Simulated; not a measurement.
System: CH5ClFSi (charge −1).

```xyz
9

F    -0.9630   -1.4972    0.6326
C    -0.6231    0.6250   -0.5855
Si    0.5014   -0.5333    0.4901
Cl    0.1052    2.1197   -1.2911
H    -1.0226    0.0617   -1.4294
H    -1.4731    0.9605    0.0094
H     1.1937   -1.7241   -0.1393
H     0.5234   -0.3903    1.9976
H     1.7581    0.3780    0.3156
```

The product side of a reaction path; geometry: PBE0-D4/def2-TZVPD.

Computed with RKS PBE0-D4/def2-TZVPPD.

Predict the electron density and electron localisation function between the atoms.

Si–F (1.76 Å): ρ at the midpoint is about 0.8 e/Å³; the ELF peaks at about 0.85 in the valence shell of F, 0.6 Å from its nucleus, and is about 0.50 at the midpoint.
C–Cl (1.81 Å): ρ at the midpoint is about 1.2 e/Å³; the ELF peaks at about 0.85 between the atoms, as expected for a covalent bond.
C–Si (1.94 Å): ρ is about 0.86 e/Å³ halfway; the ELF peaks at about 0.95 between the atoms, as expected for a covalent bond.

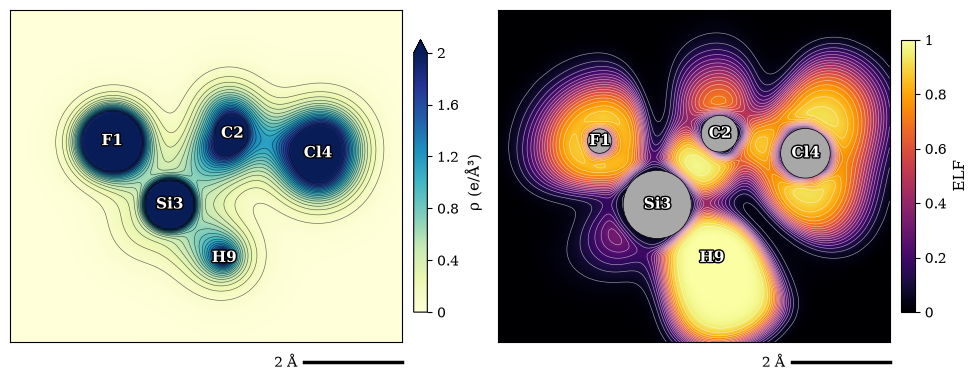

Computed electron density and electron localisation function on the plane of atoms Si3, C2 and Cl4, in this order. Grey discs cover the atomic cores in the ELF map. 

Time and hardware: the PBE0-D4/def2-TZVPPD run behind this (9 atoms in its input) took 6 s of wall time on 4 threads of Intel Xeon at 2.5 GHz. Launch command: `dft run in.yaml --threads 4 --pin off --events-out ev --progress --plain --max-ram 9574MiB`. The host was shared, and the program was a development build.
